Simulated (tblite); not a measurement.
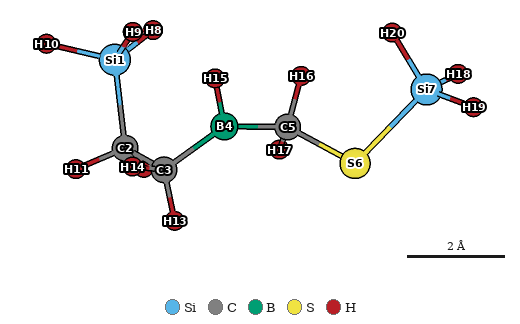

**Figure 1.** The input geometry (ball-and-stick view, seen at a tilt; atoms are numbered from 1 in the order of the input).

**C$_{3}$H$_{13}$BSSi$_{2}$: geometry relaxation (part 1 of 4)**

C$_{3}$H$_{13}$BSSi$_{2}$, SMILES [SiH3]CCBCS[SiH3], computed with GFN2-xTB geometry optimisation, gas phase (tblite 0.8.0).

It belongs to a series of runs on one base structure; here: H on C replaced by CH2SiH3.

Output
```
step      E/eV     max force
  0    -570.60451    1.928
  1    -570.76561    0.647
  2    -570.81674    0.551
  3    -570.85155    0.498
  4    -570.89543    0.473
  5    -570.92841    0.466
  6    -570.95720    0.544
  7    -570.97952    0.525
  8    -571.00055    0.383
  9    -571.02256    0.412
 10    -571.04207    0.317
 11    -571.05528    0.288
 12    -571.06608    0.269
 13    -571.07753    0.259
 14    -571.08903    0.301
 15    -571.09826    0.240
 16    -571.10474    0.194
 17    -571.11000    0.215
 18    -571.11473    0.172
 19    -571.11874    0.144
 20    -571.12222    0.126
 21    -571.12557    0.158
 22    -571.12911    0.161
 23    -571.13303    0.140
 24    -571.13719    0.186
 25    -571.14097    0.161
 26    -571.14376    0.151
 27    -571.14571    0.136
 28    -571.14758    0.112
 29    -571.15002    0.152
 30    -571.15306    0.133
 31    -571.15611    0.126
 32    -571.15883    0.103
 33    -571.16164    0.157
 34    -571.16550    0.204
 35    -571.17117    0.210
 36    -571.17780    0.213
 37    -571.18311    0.157
 38    -571.18779    0.200
 39    -571.19396    0.192
 40    -571.20032    0.268
 41    -571.20511    0.250
 42    -571.20832    0.149
 43    -571.21121    0.150
 44    -571.21469    0.183
 45    -571.21877    0.183
 46    -571.22202    0.161
 47    -571.22404    0.109
 48    -571.22622    0.113
 49    -571.22895    0.128
 50    -571.23213    0.136
 51    -571.23593    0.128
 52    -571.24117    0.159
 53    -571.24796    0.204
 54    -571.25708    0.270
 55    -571.26783    0.288
 56    -571.27833    0.231
 57    -571.28765    0.187
 58    -571.29480    0.181
 59    -571.30038    0.182
 60    -571.30528    0.174
 61    -571.30953    0.175
 62    -571.31360    0.145
 63    -571.31693    0.104
 64    -571.31867    0.143
 65    -571.32117    0.140
 66    -571.32476    0.114
 67    -571.32729    0.105
 68    -571.32959    0.090
 69    -571.33139    0.107
 70    -571.33337    0.103
 71    -571.33530    0.085
 72    -571.33684    0.071
 73    -571.33781    0.057
 74    -571.33851    0.056
 75    -571.33930    0.059
 76    -571.34037    0.088
 77    -571.34165    0.097
 78    -571.34281    0.072
 79    -571.34358    0.057
 80    -571.34411    0.062
 81    -571.34464    0.073
 82    -571.34525    0.070
 83    -571.34580    0.054
 84    -571.34620    0.041
 85    -571.34651    0.045
 86    -571.34680    0.046
 87    -571.34706    0.033
 88    -571.34726    0.029
 89    -571.34743    0.033
 90    -571.34762    0.034
 91    -571.34788    0.039
 92    -571.34820    0.036
 93    -571.34850    0.034
 94    -571.34870    0.033
 95    -571.34885    0.030
 96    -571.34900    0.031
 97    -571.34919    0.031
 98    -571.34943    0.035
 99    -571.34969    0.046
100    -571.34994    0.043
101    -571.35018    0.037
102    -571.35046    0.039
103    -571.35078    0.043
104    -571.35112    0.048
105    -571.35141    0.043
106    -571.35167    0.039
107    -571.35199    0.043
108    -571.35250    0.059
109    -571.35333    0.071
110    -571.35422    0.069
111    -571.35487    0.060
112    -571.35531    0.047
113    -571.35578    0.044
114    -571.35620    0.045
115    -571.35669    0.048
116    -571.35731    0.055
117    -571.35795    0.062
118    -571.35852    0.047
119    -571.35887    0.040
120    -571.35911    0.049
121    -571.35932    0.039
122    -571.35963    0.044
123    -571.35997    0.033
124    -571.36023    0.030
125    -571.36045    0.043
126    -571.36078    0.047
127    -571.36107    0.037
128    -571.36128    0.032
129    -571.36141    0.032
130    -571.36154    0.029
131    -571.36171    0.028
132    -571.36188    0.031
133    -571.36201    0.029
134    -571.36210    0.019
135    -571.36218    0.019
136    -571.36225    0.019
137    -571.36232    0.021
138    -571.36238    0.017
139    -571.36245    0.020
140    -571.36254    0.024
141    -571.36263    0.034
142    -571.36272    0.031
143    -571.36279    0.027
144    -571.36285    0.023
145    -571.36289    0.014
146    -571.36293    0.018
147    -571.36298    0.017
148    -571.36303    0.023
149    -571.36309    0.020
150    -571.36314    0.018
151    -571.36321    0.017
152    -571.36329    0.022
153    -571.36336    0.023
154    -571.36344    0.023
155    -571.36354    0.025
156    -571.36370    0.028
157    -571.36397    0.052
158    -571.36441    0.073
159    -571.36505    0.078
160    -571.36579    0.090
161    -571.36648    0.080
162    -571.36704    0.056
163    -571.36722    0.095
164    -571.36780    0.047
165    -571.36815    0.038
166    -571.36860    0.032
167    -571.36888    0.043
168    -571.36911    0.043
169    -571.36937    0.032
170    -571.36959    0.035
171    -571.36991    0.032
172    -571.37006    0.029
173    -571.37024    0.023
174    -571.37036    0.022
175    -571.37051    0.025
176    -571.37065    0.034
177    -571.37078    0.025
178    -571.37091    0.026
179    -571.37105    0.024
180    -571.37122    0.029
181    -571.37132    0.022
182    -571.37138    0.015
183    -571.37142    0.013
184    -571.37146    0.013
185    -571.37150    0.010
186    -571.37152    0.009
```

Trajectory as extended XYZ (Å, eV, eV/Å), 40 of the 187 frames kept, from step=0 to step=186
```
20
Properties=species:S:1:pos:R:3:forces:R:3 step=0 energy=-570.60451
Si   -2.6879    0.9183   -0.0028   -0.5810   1.4580   0.4630
C    -2.3397   -0.7866   -0.6404   -1.0510  -0.9150  -0.1570
C    -1.2119   -1.4828    0.1097    0.3750  -0.9180   0.6550
B     0.0095   -0.5411    0.3997   -0.3270   0.9820   0.3850
C     1.0469   -0.0603   -0.6811   -0.9550   1.4870  -0.7710
S     2.6700   -0.8307   -0.5070    0.8400  -0.5250  -0.0030
Si    4.0793    0.7308   -0.0171   -0.0880   0.1940   0.7090
H    -2.2518    1.9775   -0.9418    0.0560  -0.2140   0.1690
H    -2.0186    1.0773    1.3082   -0.4140   0.1530  -0.3000
H    -4.1596    1.1126    0.1555    0.4120  -0.0800   0.0160
H    -3.2610   -1.3950   -0.4454    0.5730   0.2960  -0.4030
H    -2.1898   -0.7945   -1.7250    0.1460  -0.0580   0.2070
H    -0.9710   -2.3865   -0.4591    0.1630  -0.0260   0.1150
H    -1.6101   -1.8219    1.0956    0.0940   0.0960  -0.6260
H    -0.0727    0.1459    1.3814    0.5100  -0.6840  -0.2160
H     1.1858    1.0484   -0.5713    0.0250  -0.7840  -0.0660
H     0.6468   -0.1906   -1.7202    0.6590  -0.2160   0.6110
H     4.3573    1.5524   -1.1806   -0.0280   0.0250  -0.1710
H     5.3192    0.1914    0.5726   -0.4170  -0.1380  -0.3240
H     3.4541    1.5460    1.0467    0.0080  -0.1330  -0.2950
20
Properties=species:S:1:pos:R:3:forces:R:3 step=5 energy=-570.92841
Si   -2.7246    0.9768    0.0082    0.0860  -0.3800  -0.1540
C    -2.3646   -0.7940   -0.6148   -0.0430  -0.1670  -0.1180
C    -1.1971   -1.5063    0.1214   -0.1860   0.1040   0.0190
B    -0.0419   -0.4630    0.3779    0.2290  -0.2040   0.2230
C     1.0091   -0.0035   -0.6957    0.3890  -0.0780  -0.1240
S     2.6974   -0.8457   -0.5033   -0.3960   0.2000   0.1410
Si    4.0564    0.7485    0.0131   -0.1410  -0.0770  -0.1260
H    -2.2303    1.9738   -0.9368    0.0630   0.0640  -0.0540
H    -2.0770    1.1216    1.2981   -0.0570   0.2060   0.2070
H    -4.1608    1.1175    0.1677   -0.2600   0.0860   0.0130
H    -3.2600   -1.4123   -0.4918    0.0450   0.0510   0.0110
H    -2.1655   -0.7999   -1.6877    0.0880   0.1490  -0.0080
H    -0.9245   -2.4059   -0.4451    0.0650   0.2470   0.0430
H    -1.6142   -1.8473    1.0708    0.0980  -0.0910   0.0610
H     0.0147    0.0735    1.4189    0.1360  -0.1270   0.0890
H     1.2135    1.0602   -0.5906    0.0340   0.0340  -0.1770
H     0.7221   -0.2289   -1.7193    0.0910   0.0410  -0.0910
H     4.3433    1.5393   -1.1811   -0.0700   0.0050  -0.0090
H     5.2723    0.1503    0.5295   -0.0210  -0.1830  -0.0380
H     3.4268    1.5561    1.0382   -0.1510   0.1200   0.0920
20
Properties=species:S:1:pos:R:3:forces:R:3 step=10 energy=-571.04207
Si   -2.7496    0.9539    0.0018   -0.0450   0.1490   0.1090
C    -2.3715   -0.8142   -0.6195    0.1470   0.2610   0.1000
C    -1.1981   -1.4820    0.1421    0.1350   0.0470  -0.0560
B     0.0049   -0.4705    0.3978   -0.0390   0.0020  -0.0770
C     1.0246    0.0186   -0.7205   -0.2040  -0.0550   0.0410
S     2.6420   -0.8360   -0.4406    0.1440  -0.2040   0.1950
Si    4.0064    0.7522    0.0232    0.0310   0.0350   0.0010
H    -2.2067    1.9631   -0.9320   -0.0940  -0.1740   0.0880
H    -2.1539    1.2110    1.3213   -0.0550  -0.0480  -0.1010
H    -4.2010    1.1412    0.1686    0.1070  -0.0300  -0.1210
H    -3.2672   -1.4342   -0.5264    0.1390  -0.0410  -0.0540
H    -2.1201   -0.7651   -1.6816   -0.0390  -0.0420   0.0380
H    -0.8689   -2.3498   -0.4326    0.0260  -0.0410  -0.1190
H    -1.5918   -1.8862    1.0791    0.0430   0.1570   0.0160
H     0.1318   -0.0222    1.4742    0.1840  -0.0510   0.0010
H     1.2385    1.0834   -0.6642   -0.0790   0.0620  -0.0250
H     0.7926   -0.2383   -1.7504   -0.2100   0.0290  -0.0550
H     4.3041    1.5308   -1.1829   -0.1170  -0.0280   0.0640
H     5.2077    0.0677    0.4792   -0.1130  -0.0020   0.0120
H     3.3712    1.5872    1.0408    0.0390  -0.0280  -0.0560
20
Properties=species:S:1:pos:R:3:forces:R:3 step=14 energy=-571.08903
Si   -2.7677    0.9596    0.0183    0.0230  -0.0920  -0.0240
C    -2.3493   -0.7892   -0.6095    0.0230  -0.1510  -0.0360
C    -1.1742   -1.4631    0.1436    0.0110  -0.0200  -0.0220
B     0.0348   -0.4768    0.4038    0.0210   0.1150  -0.0080
C     1.0086    0.0221   -0.7344    0.1550   0.0200  -0.0530
S     2.6218   -0.8626   -0.3680   -0.2640   0.1260  -0.0690
Si    3.9809    0.7510    0.0289   -0.1080  -0.1240   0.0040
H    -2.2139    1.9284   -0.9189    0.0400   0.1440  -0.1400
H    -2.1959    1.2443    1.3251    0.0710  -0.0420   0.1780
H    -4.2089    1.1471    0.1388   -0.1520  -0.0260  -0.0700
H    -3.2277   -1.4421   -0.5475    0.1070   0.0570   0.0790
H    -2.1046   -0.7476   -1.6735    0.0540   0.1110   0.0300
H    -0.8431   -2.3205   -0.4514   -0.0440  -0.0130   0.0180
H    -1.5657   -1.8659    1.0831    0.0390   0.0580  -0.0640
H     0.2279   -0.0802    1.4925    0.1100  -0.0270  -0.0500
H     1.2283    1.0908   -0.7053   -0.0140  -0.0790   0.0650
H     0.7750   -0.2347   -1.7676   -0.0740  -0.0970   0.0970
H     4.2571    1.5248   -1.1765   -0.0820  -0.0010  -0.0620
H     5.1580    0.0269    0.4633    0.0620   0.0110   0.0780
H     3.3535    1.5983    1.0328    0.0190   0.0300   0.0490
20
Properties=species:S:1:pos:R:3:forces:R:3 step=19 energy=-571.11874
Si   -2.7740    0.9628    0.0271    0.0320   0.0170  -0.0390
C    -2.3245   -0.7823   -0.6078    0.0000   0.1100   0.0250
C    -1.1464   -1.4490    0.1404   -0.0720   0.0140  -0.0010
B     0.0595   -0.4639    0.4032   -0.0210  -0.0780   0.0430
C     1.0004    0.0326   -0.7485   -0.0540   0.0330   0.0050
S     2.5668   -0.8696   -0.3405    0.0750  -0.0590  -0.0700
Si    3.9474    0.7297    0.0348    0.0000   0.0120  -0.0060
H    -2.2172    1.9308   -0.9311   -0.0370   0.0080   0.0740
H    -2.2128    1.2458    1.3540   -0.0490  -0.0700  -0.0750
H    -4.2324    1.1378    0.0982    0.0890  -0.0500  -0.0320
H    -3.1896   -1.4471   -0.5405    0.0330   0.0270  -0.0230
H    -2.0776   -0.7090   -1.6698    0.0100   0.0040   0.0380
H    -0.8324   -2.3101   -0.4574    0.0510  -0.0120   0.0480
H    -1.5400   -1.8430    1.0782    0.0090  -0.0400   0.0480
H     0.3167   -0.1189    1.4925    0.0150   0.0460   0.0290
H     1.2242    1.0935   -0.7208    0.0420   0.1130  -0.0790
H     0.7440   -0.2570   -1.7632   -0.0200   0.0110  -0.0600
H     4.1989    1.5101   -1.1801   -0.0840  -0.1020   0.0270
H     5.1322    0.0104    0.4720   -0.0350   0.0460   0.0200
H     3.3515    1.6071    1.0371    0.0160  -0.0290   0.0290
20
Properties=species:S:1:pos:R:3:forces:R:3 step=24 energy=-571.13719
Si   -2.7680    0.9695    0.0203   -0.0210   0.0200   0.0250
C    -2.3014   -0.7621   -0.6019    0.0780  -0.1040   0.0040
C    -1.1363   -1.4391    0.1523    0.1650  -0.0080   0.0850
B     0.0835   -0.4680    0.4147    0.0560   0.1410  -0.0290
C     0.9846    0.0547   -0.7629    0.0200  -0.0360  -0.0160
S     2.5395   -0.8854   -0.3620   -0.0230  -0.0060  -0.0320
Si    3.9142    0.7093    0.0460   -0.0080   0.0040   0.0410
H    -2.2278    1.9540   -0.9196    0.0400   0.0780   0.0160
H    -2.2373    1.2154    1.3576    0.0100   0.0180   0.0560
H    -4.2239    1.1090    0.0540   -0.0630   0.0000  -0.0020
H    -3.1579   -1.4339   -0.5431   -0.0830   0.0040  -0.0610
H    -2.0490   -0.6761   -1.6594    0.0550  -0.0670  -0.0370
H    -0.8130   -2.3027   -0.4387   -0.0050   0.0090   0.0030
H    -1.5239   -1.8417    1.0904   -0.0510   0.0280   0.0060
H     0.3789   -0.1275    1.4989   -0.0470  -0.0090  -0.0180
H     1.2324    1.1167   -0.7635   -0.0390  -0.1150  -0.0390
H     0.7130   -0.2613   -1.7688   -0.0220   0.1000   0.0170
H     4.1215    1.4616   -1.1861   -0.0200   0.0010  -0.0550
H     5.1090    0.0187    0.4923    0.0100  -0.0210   0.0020
H     3.3566    1.5997    1.0570   -0.0510  -0.0360   0.0330
20
Properties=species:S:1:pos:R:3:forces:R:3 step=29 energy=-571.15002
Si   -2.7671    0.9736    0.0195    0.0130  -0.0670  -0.0100
C    -2.2720   -0.7612   -0.5991   -0.0270   0.0320  -0.0420
C    -1.1081   -1.4315    0.1723   -0.1400   0.0110  -0.0590
B     0.1054   -0.4475    0.4195   -0.0520  -0.0800  -0.0130
C     0.9771    0.0620   -0.7790    0.0480   0.0090  -0.0300
S     2.5198   -0.9010   -0.3838   -0.0390   0.0450  -0.0120
Si    3.8885    0.6972    0.0576   -0.0420  -0.0450  -0.0290
H    -2.2252    1.9868   -0.8966    0.0100  -0.0090   0.0660
H    -2.2578    1.2032    1.3720   -0.0260   0.0220  -0.0070
H    -4.2306    1.0891    0.0229    0.0330   0.0030   0.0060
H    -3.1437   -1.4232   -0.5628    0.1120   0.0080   0.0060
H    -2.0061   -0.6782   -1.6556    0.0540  -0.0310   0.0240
H    -0.7898   -2.2966   -0.4197    0.0390   0.0080   0.0540
H    -1.5174   -1.8300    1.1038    0.0580   0.0480   0.0150
H     0.4139   -0.1291    1.5035   -0.0040   0.0840   0.0120
H     1.2359    1.1169   -0.8041    0.0420   0.0370   0.0400
H     0.6818   -0.2426   -1.7795   -0.0340  -0.0420  -0.0190
H     4.0601    1.4252   -1.1973    0.0150   0.0320   0.0280
H     5.0904    0.0159    0.5031   -0.0070  -0.0160  -0.0220
H     3.3396    1.5816    1.0805   -0.0540  -0.0490  -0.0100
20
Properties=species:S:1:pos:R:3:forces:R:3 step=33 energy=-571.16164
Si   -2.7634    0.9679    0.0211    0.0200  -0.0110  -0.0150
C    -2.2458   -0.7551   -0.6120    0.0680  -0.0390   0.0380
C    -1.0995   -1.4191    0.1815    0.1330   0.0040   0.0830
B     0.1172   -0.4383    0.4186    0.0480   0.1000  -0.0130
C     0.9668    0.0700   -0.8002   -0.0270   0.0300   0.0260
S     2.4944   -0.9139   -0.4114   -0.0500  -0.0470  -0.0190
Si    3.8594    0.6778    0.0608   -0.0290  -0.0320  -0.0090
H    -2.2166    2.0173   -0.8489    0.0200  -0.0320   0.0170
H    -2.2819    1.1976    1.3869   -0.0490  -0.0300  -0.0420
H    -4.2289    1.0705   -0.0037    0.0530  -0.0100   0.0120
H    -3.1108   -1.4203   -0.5812   -0.0040  -0.0450  -0.0480
H    -1.9399   -0.6969   -1.6577   -0.0640   0.1010  -0.0210
H    -0.7595   -2.2930   -0.3851   -0.0540  -0.0130   0.0220
H    -1.4987   -1.7972    1.1234   -0.0550   0.0040   0.0270
H     0.4316   -0.0987    1.4990   -0.0180   0.0310  -0.0790
H     1.2498    1.1199   -0.8256   -0.0180  -0.0010  -0.0010
H     0.6385   -0.2318   -1.7942    0.0620  -0.0090   0.0540
H     4.0103    1.4041   -1.1978    0.0400   0.0630   0.0540
H     5.0708    0.0092    0.5050   -0.0390  -0.0170  -0.0440
H     3.3012    1.5406    1.0991   -0.0380  -0.0480  -0.0420
```

The GFN2-xTB geometry optimisation behind this (20 atoms in its input) needed 6.1 s of wall time on one thread of Intel Xeon at 2.5 GHz, with a peak memory of 0.18 GiB. The host was shared, so the time is rough.
